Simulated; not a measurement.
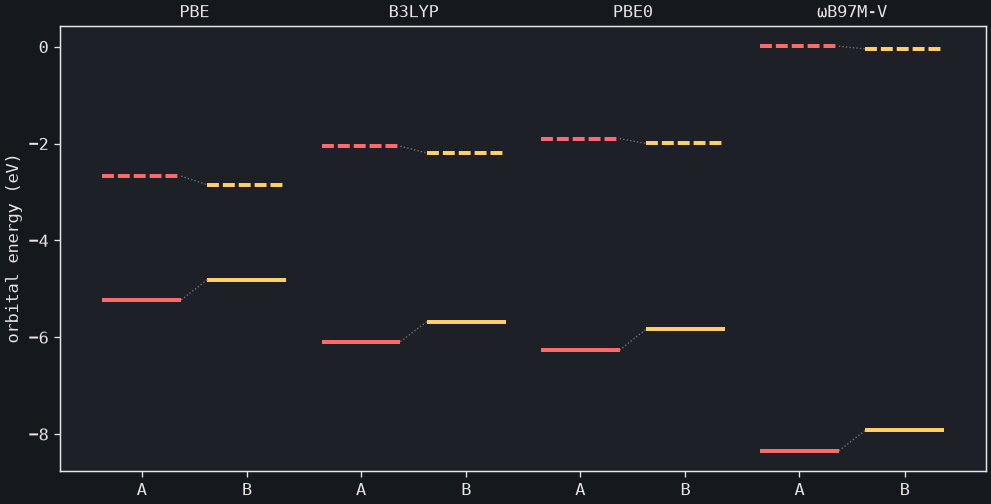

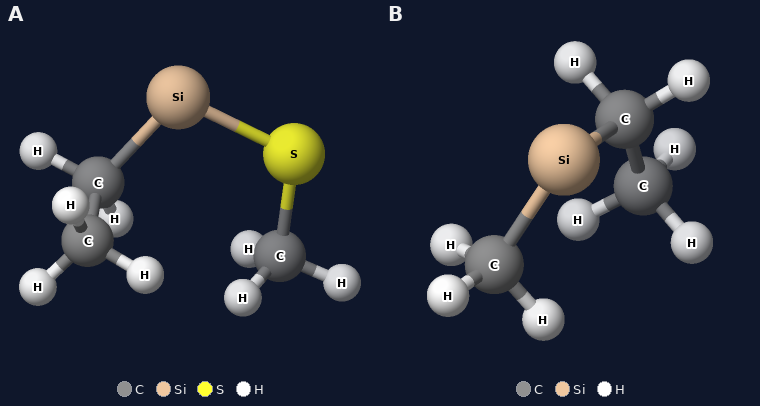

One change: A, C₃H₈SSi (SMILES CC[Si]SC), becomes B, C₃H₈Si (SMILES CC[Si]C). CH₃S (bound through S) on Si is replaced by CH₃. HOMO (solid) and LUMO (dashed) computed in def2-TZVPP at PBE0-D4/def2-TZVP geometries, both minima by their frequencies, gas phase. Empty levels above zero depend strongly on the basis.

What does the change do to HOMO and LUMO?

Answer. PBE: the HOMO rises by 0.42 eV, the LUMO falls by 0.18 eV, and the separation goes from 2.55 to 1.95 eV. B3LYP: the HOMO rises by 0.41 eV, the LUMO falls by 0.14 eV, and the separation goes from 4.03 to 3.48 eV. PBE0: the HOMO rises by 0.43 eV, the LUMO falls by 0.10 eV, and the separation goes from 4.36 to 3.84 eV. ωB97M-V: the HOMO rises by 0.42 eV, the LUMO falls by 0.05 eV, and the separation goes from 8.35 to 7.88 eV.

Do the functionals agree on the effect?

Answer. They agree on the direction for both levels; the HOMO shift lies between 0.41 and 0.43 eV and the LUMO shift between −0.18 and −0.05 eV, while the separations themselves differ by up to 5.9 eV between functionals.

Known limits of this run: one conformer of each flexible molecule.
